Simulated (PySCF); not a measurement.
**C3H5F: electronic excitations at several levels of theory**

How much do the electronic excitations of C3H5F (`C/C=C/F`) depend on the level of theory, and what does each level cost?

The runs use PySCF 2.14.0, with density-fitted response routines of our own; the level of theory stands in each step. All values are computed, except where a source is named. Atoms count from 0, in the outputs and in this text.

## (1) The molecule as given

9 atoms, charge 0, multiplicity 1; geometry from: GFN2-xTB. The atoms were then displaced at random by about 0.01 Å, so the start is not that level's minimum.

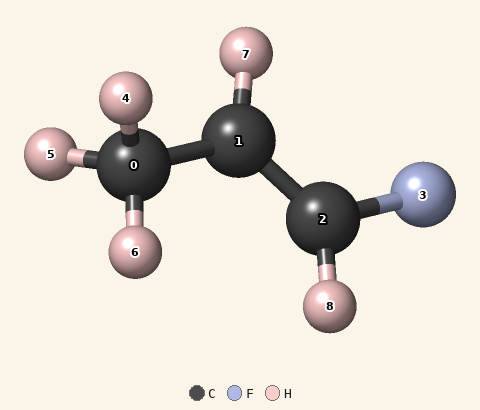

As it starts; carbon dark grey, fluorine light blue, hydrogen pink, atoms numbered.

## (2) Optimising the geometry at PBE0-D3(BJ)/def2-SVP

Job settings and geometry (Å):

```
{"job": {"xc": "PBE0", "basis": "def2-SVP", "d3": "d3bj", "grid": 1, "shake": 0.01, "kind": "geom"}, "charge": 0, "multiplicity": 1}
C     -1.138050     0.081720    -0.023540
C      0.288040     0.428150    -0.083920
C      1.227710    -0.462510     0.079650
F      2.584910    -0.125180     0.029440
H     -1.645600     0.682430     0.744820
H     -1.638000     0.370410    -0.975220
H     -1.305040    -0.951910     0.169110
H      0.575590     1.468190    -0.275770
H      1.108240    -1.508460     0.301700
```

Launch:

```
OMP_NUM_THREADS=1 python probes_run.py task.json out
```

One launch serves the whole session: the jobs run in the order shown.

Output:

```text
step   0  E = -216.73706317  max force = 0.065633
step   1  E = -216.73835667  max force = 0.018982
step   2  E = -216.73972423  max force = 0.014999
step   3  E = -216.74211979  max force = 0.003774
step   4  E = -216.74219838  max force = 0.004152
step   5  E = -216.74246466  max force = 0.001101
step   6  E = -216.74249148  max force = 0.000271
step   7  E = -216.74249439  max force = 0.000119
optimisation converged
```

Wall time 13 s (1 thread of Arm Neoverse V2, shared host); peak memory 0.34 GiB.

Along the way:

| step | energy from step 0 (eV) | largest force component (eV/Å) |
| --- | --- | --- |
| 0 | 0.0000 | 3.3750 |
| 1 | -0.0352 | 0.9761 |
| 2 | -0.0724 | 0.7713 |
| 3 | -0.1376 | 0.1941 |
| 4 | -0.1397 | 0.2135 |
| 5 | -0.1470 | 0.0566 |
| 6 | -0.1477 | 0.0139 |
| 7 | -0.1478 | 0.0061 |

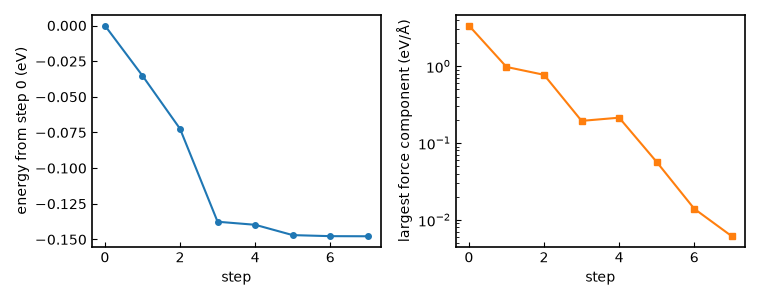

Energy and largest force along the relaxation.

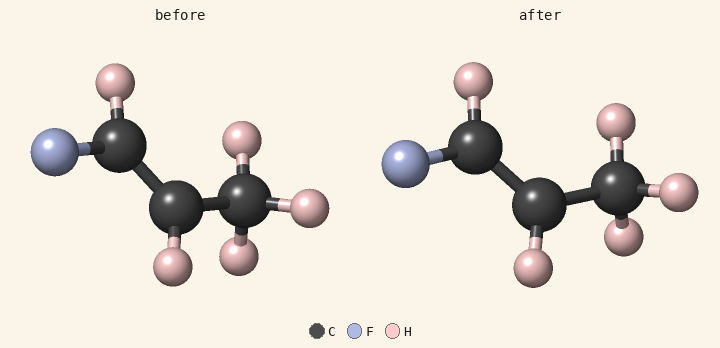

The geometry before (left) and after (right).

Distances of close pairs at the start and the end, largest changes first:

| bond | before (Å) | after (Å) | change (Å) |
| --- | --- | --- | --- |
| C2–F3 | 1.399 | 1.332 | -0.067 |
| C0–H6 | 1.065 | 1.100 | +0.036 |
| C1–C2 | 1.305 | 1.329 | +0.024 |
| C0–C1 | 1.469 | 1.491 | +0.023 |
| C2–H8 | 1.076 | 1.096 | +0.020 |
| C0–H5 | 1.113 | 1.102 | -0.011 |
| C0–H4 | 1.099 | 1.103 | +0.003 |
| C1–H7 | 1.096 | 1.096 | -0.000 |

The next job starts from the end point, and lists it.

| at the end point | value |
| --- | --- |
| point group (found at 0.08 Å tolerance) | Cs |
| rotational constants (GHz, main isotopes) | 43.497, 3.883, 3.646 |
| dipole moment (D) | 1.59 |

## (3) TDDFT and polarisability: wB97X-D/def2-SVPD

Job settings and geometry (Å):

```
{"job": {"kind": "uv", "xc": "wB97X-D", "basis": "def2-SVPD", "ip": true}, "charge": 0, "multiplicity": 1}
C     -1.137036     0.104372     0.181025
C      0.275847     0.431582    -0.166917
C      1.270636    -0.448216    -0.121838
F      2.524105    -0.129418    -0.440367
H     -1.495155     0.721254     1.021742
H     -1.813166     0.301763    -0.667007
H     -1.253771    -0.952133     0.465382
H      0.519639     1.452570    -0.480563
H      1.165318    -1.497947     0.173725
```

With the program's defaults for keys left out, this is: TDDFT wB97X-D/def2-SVPD, vertical, gas phase, core orbitals frozen in the response.

Output:

```text
coarse grid: 7448 points
cycle   1  E = -216.8575700471  dE =  3.887e-01  |g| = 4.150e-01  |ddm| = 3.579e+00
cycle   2  E = -216.8621175396  dE = -4.547e-03  |g| = 4.282e-01  |ddm| = 7.360e-01
cycle   3  E = -216.8919876082  dE = -2.987e-02  |g| = 3.641e-02  |ddm| = 3.466e-01
cycle   4  E = -216.8922415605  dE = -2.540e-04  |g| = 1.236e-02  |ddm| = 5.676e-02
cycle   5  E = -216.8922727499  dE = -3.119e-05  |g| = 6.957e-03  |ddm| = 2.879e-02
cycle   6  E = -216.8922839304  dE = -1.118e-05  |g| = 7.539e-04  |ddm| = 9.846e-03
cycle   7  E = -216.8922841809  dE = -2.505e-07  |g| = 3.770e-04  |ddm| = 2.447e-03
final grid: 72088 points
cycle   8  E = -216.9243103408  dE = -5.879e-05  |g| = 5.755e-03  |ddm| = 1.123e-01
cycle   9  E = -216.9243095944  dE =  7.464e-07  |g| = 6.778e-03  |ddm| = 1.641e-02
cycle  10  E = -216.9243168024  dE = -7.208e-06  |g| = 2.972e-04  |ddm| = 4.779e-03
cycle  11  E = -216.9243168375  dE = -3.504e-08  |g| = 1.795e-04  |ddm| = 2.017e-03
cycle  12  E = -216.9243168463  dE = -8.823e-09  |g| = 3.311e-05  |ddm| = 3.493e-04
cycle  13  E = -216.9243168467  dE = -3.613e-10  |g| = 1.387e-05  |ddm| = 9.887e-05
converged SCF energy = -216.9243168467

Static polarisability (au): isotropic 39.664, principal 30.812 36.909 51.269

Singlet excitations
state   eV       nm        f      main configurations
  1   7.3757    168.1   0.01463   H->L+1 0.85
  2   7.4353    166.8   0.35904   H->L 0.96
  3   7.6337    162.4   0.00637   H->L+2 0.86
  4   8.0635    153.8   0.01936   H->L+3 0.85
  5   8.8734    139.7   0.00000   H-1->L 0.93
  6   9.1558    135.4   0.00181   H->L+4 0.82
  7   9.6879    128.0   0.00006   H-2->L 0.89
  8   9.7147    127.6   0.06866   H->L+5 0.94
  9  10.0761    123.0   0.00105   H->L+6 0.82, H->L+9 0.09
 10  10.1894    121.7   0.04672   H->L+8 0.89

Triplet excitations (Tamm-Dancoff, eV): 4.4697 7.3882 7.4732 7.9696
Vertical ionisation energy (delta-SCF) = 9.6688 eV
```

Run time: 13 s. Hardware: 1 thread of Arm Neoverse V2, shared host; peak memory 0.55 GiB.

Frontier orbitals and where they lie:

| orbital | eV | atoms |
| --- | --- | --- |
| HOMO−3 | -13.43 | C0 37 %, C1 16 %, H5 9 % |
| HOMO−2 | -12.91 | F3 35 %, C0 22 %, C1 18 % |
| HOMO−1 | -12.22 | C1 20 %, F3 17 %, C2 17 % |
| HOMO | -9.12 | C1 35 %, C2 31 %, F3 15 % |
| LUMO | 2.28 | C2 35 %, C1 33 %, F3 8 % |
| LUMO+1 | 2.56 | C0 36 %, H6 12 %, C2 11 % |
| LUMO+2 | 2.98 | C2 33 %, H8 20 %, F3 18 % |

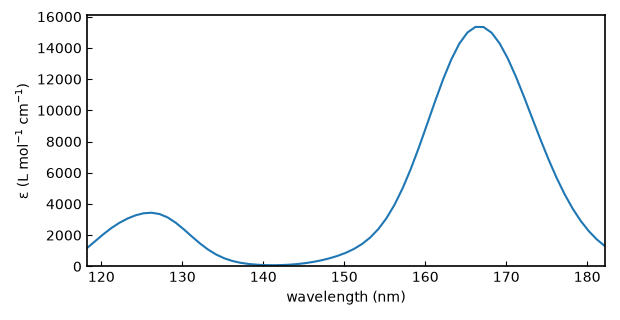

Absorption spectrum: each of the 10 states is a Gaussian band of 0.4 eV half-width at 1/e. Beyond the last state computed it falls off for lack of states.

Further results of this job:

| property | computed |
| --- | --- |
| dipole moment (D) | 1.75 |
| polarisability (Å³) | 5.88 |
| HOMO–LUMO gap (eV) | 11.40 |
| −ε(HOMO) (eV) | 9.12 |

## (4) Ultraviolet spectrum: LC-wPBE/def2-SVPD

Settings changed since step 3:

```diff
@@ -1,2 +1,2 @@
-{"job": {"kind": "uv", "xc": "wB97X-D", "basis": "def2-SVPD", "ip": true}, "charge": 0, "multiplicity": 1}
+{"job": {"kind": "uv", "xc": "LC-wPBE", "basis": "def2-SVPD", "ip": true}, "charge": 0, "multiplicity": 1}
 C     -1.137036     0.104372     0.181025
```

Method: TDDFT LC-wPBE/def2-SVPD, vertical, gas phase, core orbitals frozen in the response.

Output:

```text
coarse grid: 7448 points
cycle   1  E = -216.7843865912  dE =  4.452e-01  |g| = 4.289e-01  |ddm| = 3.523e+00
cycle   2  E = -216.7966292013  dE = -1.224e-02  |g| = 4.079e-01  |ddm| = 7.283e-01
cycle   3  E = -216.8229060342  dE = -2.628e-02  |g| = 4.292e-02  |ddm| = 3.309e-01
cycle   4  E = -216.8232591518  dE = -3.531e-04  |g| = 1.483e-02  |ddm| = 6.726e-02
cycle   5  E = -216.8233099435  dE = -5.079e-05  |g| = 7.399e-03  |ddm| = 3.159e-02
cycle   6  E = -216.8233224757  dE = -1.253e-05  |g| = 7.032e-04  |ddm| = 1.023e-02
cycle   7  E = -216.8233228367  dE = -3.610e-07  |g| = 3.065e-04  |ddm| = 3.120e-03
final grid: 72088 points
cycle   8  E = -216.8632931565  dE = -1.853e-05  |g| = 9.081e-03  |ddm| = 5.015e-02
cycle   9  E = -216.8632901022  dE =  3.054e-06  |g| = 1.023e-02  |ddm| = 1.440e-02
cycle  10  E = -216.8633057778  dE = -1.568e-05  |g| = 2.812e-04  |ddm| = 6.316e-03
cycle  11  E = -216.8633058042  dE = -2.637e-08  |g| = 1.223e-04  |ddm| = 7.738e-04
cycle  12  E = -216.8633058082  dE = -3.974e-09  |g| = 2.330e-05  |ddm| = 2.816e-04
cycle  13  E = -216.8633058084  dE = -1.573e-10  |g| = 9.869e-06  |ddm| = 5.837e-05
converged SCF energy = -216.8633058084

Static polarisability (au): isotropic 38.843, principal 29.950 36.086 50.493

Singlet excitations
state   eV       nm        f      main configurations
  1   7.5090    165.1   0.36922   H->L+1 0.96
  2   7.7748    159.5   0.01879   H->L 0.64, H->L+2 0.22
  3   7.9569    155.8   0.00125   H->L+2 0.61, H->L 0.16, H->L+3 0.08
  4   8.4662    146.4   0.01337   H->L+3 0.75, H->L 0.11
  5   8.9423    138.6   0.00001   H-1->L+1 0.90
  6   9.5662    129.6   0.00278   H->L+4 0.66
  7   9.8813    125.5   0.00004   H-2->L+1 0.83, H-3->L+1 0.11
  8  10.1941    121.6   0.05899   H->L+5 0.88
  9  10.5441    117.6   0.06181   H->L+8 0.63, H->L+6 0.10
 10  10.5708    117.3   0.01074   H->L+6 0.54, H->L+8 0.10, H->L+9 0.09

Triplet excitations (Tamm-Dancoff, eV): 4.1908 7.5767 7.7231 8.2785
Vertical ionisation energy (delta-SCF) = 9.7526 eV
```

Wall time 17 s (1 thread of Arm Neoverse V2, shared host); peak memory 0.54 GiB.

In short: HOMO -9.97 eV, LUMO 2.61 eV; lowest singlet 7.51 eV.

## (5) Excited states and response: PBE0/6-31G*

Settings changed since step 4:

```diff
@@ -1,2 +1,2 @@
-{"job": {"kind": "uv", "xc": "LC-wPBE", "basis": "def2-SVPD", "ip": true}, "charge": 0, "multiplicity": 1}
+{"job": {"kind": "uv", "xc": "PBE0", "basis": "6-31G*"}, "charge": 0, "multiplicity": 1}
 C     -1.137036     0.104372     0.181025
```

Method: TDDFT PBE0/6-31G*, vertical, gas phase, core orbitals frozen in the response.

Output:

```text
coarse grid: 7448 points
cycle   1  E = -216.8678996730  dE =  3.412e-01  |g| = 4.716e-01  |ddm| = 2.607e+00
cycle   2  E = -216.8455049613  dE =  2.239e-02  |g| = 5.935e-01  |ddm| = 7.884e-01
cycle   3  E = -216.9109419718  dE = -6.544e-02  |g| = 6.877e-02  |ddm| = 4.531e-01
cycle   4  E = -216.9120415056  dE = -1.100e-03  |g| = 2.402e-02  |ddm| = 8.134e-02
cycle   5  E = -216.9121633647  dE = -1.219e-04  |g| = 8.933e-03  |ddm| = 2.563e-02
cycle   6  E = -216.9121804955  dE = -1.713e-05  |g| = 2.074e-03  |ddm| = 9.703e-03
cycle   7  E = -216.9121814985  dE = -1.003e-06  |g| = 2.968e-04  |ddm| = 1.767e-03
final grid: 72088 points
cycle   8  E = -216.8921653522  dE = -1.386e-05  |g| = 7.003e-03  |ddm| = 1.433e-02
cycle   9  E = -216.8921582805  dE =  7.072e-06  |g| = 9.471e-03  |ddm| = 1.329e-02
cycle  10  E = -216.8921765303  dE = -1.825e-05  |g| = 1.116e-03  |ddm| = 7.847e-03
cycle  11  E = -216.8921767964  dE = -2.661e-07  |g| = 1.856e-04  |ddm| = 1.107e-03
cycle  12  E = -216.8921768033  dE = -6.869e-09  |g| = 9.493e-05  |ddm| = 2.234e-04
cycle  13  E = -216.8921768054  dE = -2.070e-09  |g| = 1.334e-05  |ddm| = 7.857e-05
cycle  14  E = -216.8921768054  dE = -4.013e-11  |g| = 4.342e-06  |ddm| = 1.435e-05
converged SCF energy = -216.8921768054

Static polarisability (au): isotropic 32.013, principal 20.239 30.730 45.068

Singlet excitations
state   eV       nm        f      main configurations
  1   7.8992    157.0   0.42250   H->L 0.96
  2   8.4134    147.4   0.00899   H->L+1 0.77, H->L+2 0.18
  3   8.8486    140.1   0.00271   H->L+2 0.62, H-1->L 0.19, H->L+1 0.18
  4   8.9842    138.0   0.00007   H-1->L 0.77, H->L+2 0.19
  5   9.7855    126.7   0.00068   H-2->L 0.93
  6   9.9356    124.8   0.00009   H->L+3 0.91
  7  10.1809    121.8   0.00622   H->L+4 0.88
  8  10.5140    117.9   0.03379   H->L+5 0.94
  9  10.6638    116.3   0.00189   H->L+6 0.85
 10  10.7209    115.6   0.01856   H-3->L 0.88

Triplet excitations (Tamm-Dancoff, eV): 4.4037 7.9767 8.5310 8.6335
```

Run time: 3.5 s. Hardware: 1 thread of Arm Neoverse V2, shared host; peak memory 0.37 GiB.

Key values: HOMO -6.84 eV, LUMO 1.10 eV; lowest singlet 7.90 eV.

## (6) Ultraviolet spectrum: PBE0/def2-SVP

Settings changed since step 5:

```diff
@@ -1,2 +1,2 @@
-{"job": {"kind": "uv", "xc": "PBE0", "basis": "6-31G*"}, "charge": 0, "multiplicity": 1}
+{"job": {"kind": "uv", "xc": "PBE0", "basis": "def2-SVP"}, "charge": 0, "multiplicity": 1}
 C     -1.137036     0.104372     0.181025
```

With the program's defaults for keys left out, this is: TDDFT PBE0/def2-SVP, vertical, gas phase, core orbitals frozen in the response.

Output:

```text
coarse grid: 7448 points
cycle   1  E = -216.6670976020  dE =  3.128e-01  |g| = 4.519e-01  |ddm| = 2.914e+00
cycle   2  E = -216.6435528127  dE =  2.354e-02  |g| = 5.778e-01  |ddm| = 9.268e-01
cycle   3  E = -216.7062888333  dE = -6.274e-02  |g| = 6.350e-02  |ddm| = 5.337e-01
cycle   4  E = -216.7071760782  dE = -8.872e-04  |g| = 2.724e-02  |ddm| = 8.412e-02
cycle   5  E = -216.7073390139  dE = -1.629e-04  |g| = 8.371e-03  |ddm| = 3.021e-02
cycle   6  E = -216.7073535288  dE = -1.451e-05  |g| = 2.393e-03  |ddm| = 1.014e-02
cycle   7  E = -216.7073548942  dE = -1.365e-06  |g| = 2.543e-04  |ddm| = 2.204e-03
final grid: 72088 points
cycle   8  E = -216.7383659787  dE = -1.608e-05  |g| = 6.189e-03  |ddm| = 1.667e-02
cycle   9  E = -216.7383606909  dE =  5.288e-06  |g| = 8.181e-03  |ddm| = 1.263e-02
cycle  10  E = -216.7383749340  dE = -1.424e-05  |g| = 1.070e-03  |ddm| = 7.867e-03
cycle  11  E = -216.7383751782  dE = -2.442e-07  |g| = 1.645e-04  |ddm| = 1.187e-03
cycle  12  E = -216.7383751832  dE = -4.960e-09  |g| = 8.940e-05  |ddm| = 2.202e-04
cycle  13  E = -216.7383751850  dE = -1.876e-09  |g| = 1.173e-05  |ddm| = 7.954e-05
cycle  14  E = -216.7383751851  dE = -3.240e-11  |g| = 3.909e-06  |ddm| = 1.334e-05
converged SCF energy = -216.7383751851

Static polarisability (au): isotropic 33.237, principal 22.338 31.380 45.992

Singlet excitations
state   eV       nm        f      main configurations
  1   7.7750    159.5   0.42956   H->L 0.96
  2   7.9045    156.9   0.00778   H->L+1 0.84, H->L+2 0.13
  3   8.1227    152.6   0.00011   H->L+2 0.84, H->L+1 0.14
  4   8.8246    140.5   0.00008   H-1->L 0.96
  5   9.3601    132.5   0.00390   H->L+3 0.90
  6   9.5571    129.7   0.00140   H->L+5 0.67, H-2->L 0.17
  7   9.6522    128.5   0.00000   H-2->L 0.76, H->L+5 0.15
  8   9.7993    126.5   0.03157   H->L+4 0.98
  9  10.3033    120.3   0.00539   H->L+6 0.83, H->L+5 0.09
 10  10.5093    118.0   0.01686   H-3->L 0.86

Triplet excitations (Tamm-Dancoff, eV): 4.3721 7.6212 7.9434 8.3738
```

Run time: 4.2 s. Hardware: 1 thread of Arm Neoverse V2, shared host; peak memory 0.41 GiB.

This run: HOMO -7.07 eV, LUMO 0.77 eV; lowest singlet 7.78 eV.

## (7) TDDFT and polarisability: PBE0/def2-TZVP

Settings changed since step 6:

```diff
@@ -1,2 +1,2 @@
-{"job": {"kind": "uv", "xc": "PBE0", "basis": "def2-SVP"}, "charge": 0, "multiplicity": 1}
+{"job": {"kind": "uv", "xc": "PBE0", "basis": "def2-TZVP"}, "charge": 0, "multiplicity": 1}
 C     -1.137036     0.104372     0.181025
```

Level: TDDFT PBE0/def2-TZVP, vertical, gas phase, core orbitals frozen in the response.

Output:

```text
coarse grid: 7448 points
cycle   1  E = -216.9504175339  dE =  3.389e-01  |g| = 4.637e-01  |ddm| = 2.153e+00
cycle   2  E = -216.9250919576  dE =  2.533e-02  |g| = 6.071e-01  |ddm| = 8.031e-01
cycle   3  E = -216.9900335508  dE = -6.494e-02  |g| = 6.771e-02  |ddm| = 4.686e-01
cycle   4  E = -216.9909290028  dE = -8.955e-04  |g| = 3.062e-02  |ddm| = 6.725e-02
cycle   5  E = -216.9911351723  dE = -2.062e-04  |g| = 8.906e-03  |ddm| = 2.518e-02
cycle   6  E = -216.9911486222  dE = -1.345e-05  |g| = 3.350e-03  |ddm| = 8.535e-03
cycle   7  E = -216.9911510716  dE = -2.449e-06  |g| = 2.559e-04  |ddm| = 2.100e-03
final grid: 72088 points
cycle   8  E = -216.9876638409  dE = -4.442e-05  |g| = 5.827e-03  |ddm| = 4.009e-02
cycle   9  E = -216.9876609426  dE =  2.898e-06  |g| = 6.972e-03  |ddm| = 7.856e-03
cycle  10  E = -216.9876715729  dE = -1.063e-05  |g| = 1.235e-03  |ddm| = 4.561e-03
cycle  11  E = -216.9876718308  dE = -2.579e-07  |g| = 2.354e-04  |ddm| = 1.213e-03
cycle  12  E = -216.9876718407  dE = -9.869e-09  |g| = 1.016e-04  |ddm| = 1.967e-04
cycle  13  E = -216.9876718429  dE = -2.255e-09  |g| = 2.140e-05  |ddm| = 7.219e-05
cycle  14  E = -216.9876718430  dE = -1.006e-10  |g| = 4.623e-06  |ddm| = 1.417e-05
converged SCF energy = -216.9876718430

Static polarisability (au): isotropic 38.039, principal 28.236 35.336 50.544

Singlet excitations
state   eV       nm        f      main configurations
  1   7.3658    168.3   0.00285   H->L+1 0.96
  2   7.4323    166.8   0.36181   H->L 0.96
  3   7.7943    159.1   0.00087   H->L+2 0.95
  4   8.5068    145.7   0.01474   H->L+3 0.89
  5   8.7462    141.8   0.00002   H-1->L 0.96
  6   8.8444    140.2   0.00036   H->L+4 0.88, H->L+3 0.09
  7   9.1788    135.1   0.07551   H->L+5 0.99
  8   9.5225    130.2   0.00007   H-2->L 0.94
  9   9.6589    128.4   0.00597   H->L+6 0.95
 10  10.3176    120.2   0.00712   H-3->L 0.88

Triplet excitations (Tamm-Dancoff, eV): 4.3298 7.1618 7.6031 8.1782
```

Wall time 9.5 s (1 thread of Arm Neoverse V2, shared host); peak memory 0.62 GiB.

This run: HOMO -7.16 eV, LUMO 0.54 eV; lowest singlet 7.37 eV.

## (8) Excited states and response: PBE0/aug-cc-pVDZ

Settings changed since step 7:

```diff
@@ -1,2 +1,2 @@
-{"job": {"kind": "uv", "xc": "PBE0", "basis": "def2-TZVP"}, "charge": 0, "multiplicity": 1}
+{"job": {"kind": "uv", "xc": "PBE0", "basis": "aug-cc-pVDZ"}, "charge": 0, "multiplicity": 1}
 C     -1.137036     0.104372     0.181025
```

Method: TDDFT PBE0/aug-cc-pVDZ, vertical, gas phase, core orbitals frozen in the response.

Output:

```text
coarse grid: 7448 points
cycle   1  E = -216.8852342890  dE =  3.591e-01  |g| = 4.162e-01  |ddm| = 6.917e+00
cycle   2  E = -216.8625211518  dE =  2.271e-02  |g| = 5.425e-01  |ddm| = 1.544e+00
cycle   3  E = -216.9202216586  dE = -5.770e-02  |g| = 6.332e-02  |ddm| = 8.764e-01
cycle   4  E = -216.9211070149  dE = -8.854e-04  |g| = 2.622e-02  |ddm| = 1.833e-01
cycle   5  E = -216.9212596437  dE = -1.526e-04  |g| = 7.776e-03  |ddm| = 6.189e-02
cycle   6  E = -216.9212704939  dE = -1.085e-05  |g| = 2.957e-03  |ddm| = 1.673e-02
cycle   7  E = -216.9212725057  dE = -2.012e-06  |g| = 2.318e-04  |ddm| = 4.581e-03
final grid: 72088 points
cycle   8  E = -216.9263416255  dE = -2.144e-05  |g| = 6.585e-03  |ddm| = 1.198e-01
cycle   9  E = -216.9263355785  dE =  6.047e-06  |g| = 8.749e-03  |ddm| = 3.382e-02
cycle  10  E = -216.9263518978  dE = -1.632e-05  |g| = 1.247e-03  |ddm| = 1.531e-02
cycle  11  E = -216.9263522145  dE = -3.167e-07  |g| = 1.701e-04  |ddm| = 2.460e-03
cycle  12  E = -216.9263522191  dE = -4.558e-09  |g| = 1.077e-04  |ddm| = 4.972e-04
cycle  13  E = -216.9263522218  dE = -2.714e-09  |g| = 1.633e-05  |ddm| = 2.035e-04
cycle  14  E = -216.9263522219  dE = -6.662e-11  |g| = 4.193e-06  |ddm| = 4.167e-05
converged SCF energy = -216.9263522219

Static polarisability (au): isotropic 40.552, principal 31.519 37.737 52.399

Singlet excitations
state   eV       nm        f      main configurations
  1   6.1917    200.2   0.00358   H->L 0.97
  2   6.5681    188.8   0.00296   H->L+2 0.96
  3   6.7675    183.2   0.01690   H->L+3 0.95
  4   7.0132    176.8   0.18573   H->L+1 0.68, H->L+4 0.28
  5   7.2058    172.1   0.08343   H->L+4 0.70, H->L+1 0.26
  6   7.6068    163.0   0.00158   H->L+5 0.61, H->L+6 0.34
  7   7.8313    158.3   0.00017   H->L+6 0.61, H->L+5 0.37
  8   8.2532    150.2   0.02813   H->L+7 0.96
  9   8.3982    147.6   0.05293   H->L+8 0.94
 10   8.6685    143.0   0.00004   H-1->L+1 0.93

Triplet excitations (Tamm-Dancoff, eV): 4.3103 6.1198 6.4805 6.6721
```

Run time: 8.2 s. Hardware: 1 thread of Arm Neoverse V2, shared host; peak memory 0.59 GiB.

Key values: HOMO -7.18 eV, LUMO 0.03 eV; lowest singlet 6.19 eV.

(Part 1 of 2 ends here.)
